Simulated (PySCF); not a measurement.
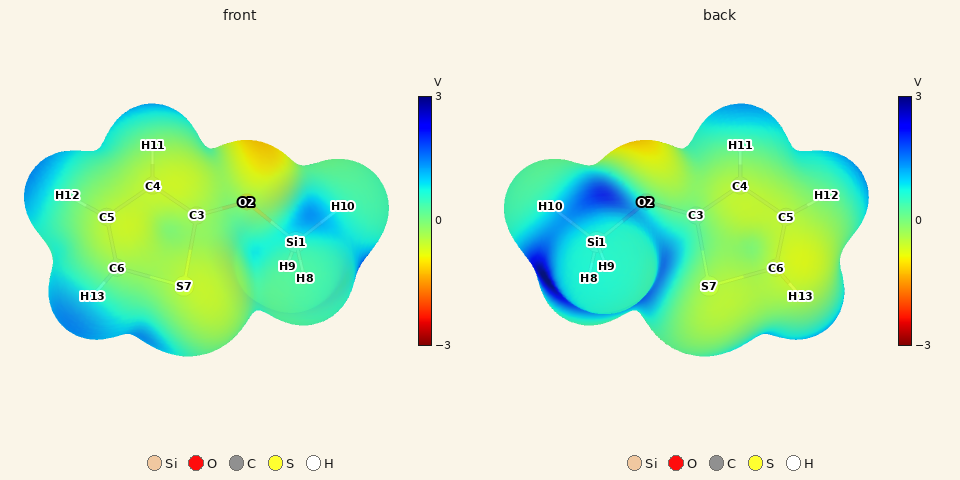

*C₄H₆OSSi (SMILES [SiH3]Oc1cccs1). The electrostatic potential painted on the density surface at 0.004 e/bohr³, seen from the front and from behind; red is negative and blue positive.*

Geometry: GFN2-xTB, MD frame at 250 fs, 400 K.

Level of theory: PBE0/pcSseg-1, SCF density, gas phase, non-relativistic in PySCF 2.14.0.

```xyz
13

Si    2.3656   -0.1105    0.4487
O     1.0750   -0.1782   -0.5829
C    -0.2289   -0.0899   -0.2812
C    -1.2884   -0.4669   -0.9845
C    -2.5052   -0.2366   -0.2636
C    -2.3451    0.3108    0.9171
S    -0.6487    0.4612    1.3890
H     2.2585    1.1468    1.1060
H     2.4886   -1.3146    1.3205
H     3.4643    0.1367   -0.4983
H    -1.2087   -0.8733   -1.9197
H    -3.5148   -0.3896   -0.8023
H    -3.0894    0.7852    1.5273
```

Question: Describe the electrostatic potential map.

Answer: The most negative region (about −1.1 V) lies over O2, the most positive (about +2.9 V) over Si1. O2 is a likely acceptor of a hydrogen bond.

Cost: the PBE0/pcSseg-1 NMR shielding run behind this (13 atoms in its input) took 16 s of wall time on one thread of Intel Xeon 6975P-C, with a peak memory of 0.73 GiB. The host was shared, so the time is rough.
